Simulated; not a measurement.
The berkelium ion Bk²⁺; electrons: [Rn] 5f9 (high spin). It is put inside a hard spherical wall of varying radius. Computed with the in-house radial solver: scalar-relativistic Kohn-Sham, PBEsol, spin-polarised, spherical densities, finite nucleus. Wanted, and plotted below: the outer orbital energies (spin up), on a scale that is linear within ±10 eV and logarithmic beyond.

The levels rise as the wall closes in: 7p↑ goes from −9.84 eV at 15 bohr to 230.4 eV at 2 bohr and passes zero between 5 and 4 bohr. On compression 6d↑ drops below 7s↑ between 5 and 4 bohr; the level of higher l rises less. The fastest to rise is 7p↑ (by 240.3 eV), the slowest 6s↑ (by 46.9 eV): the wall presses hardest on the most extended orbitals.

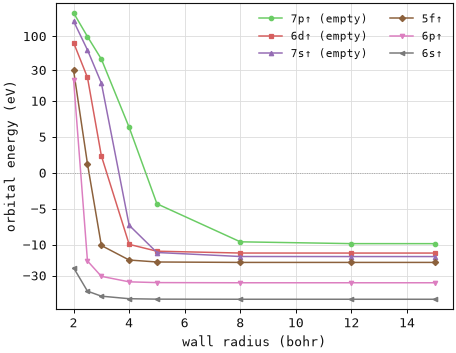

Timing: 8 timed runs behind this needed 0.22 to 0.3 s of wall time each (median 0.27 s), on one thread (processor not recorded).
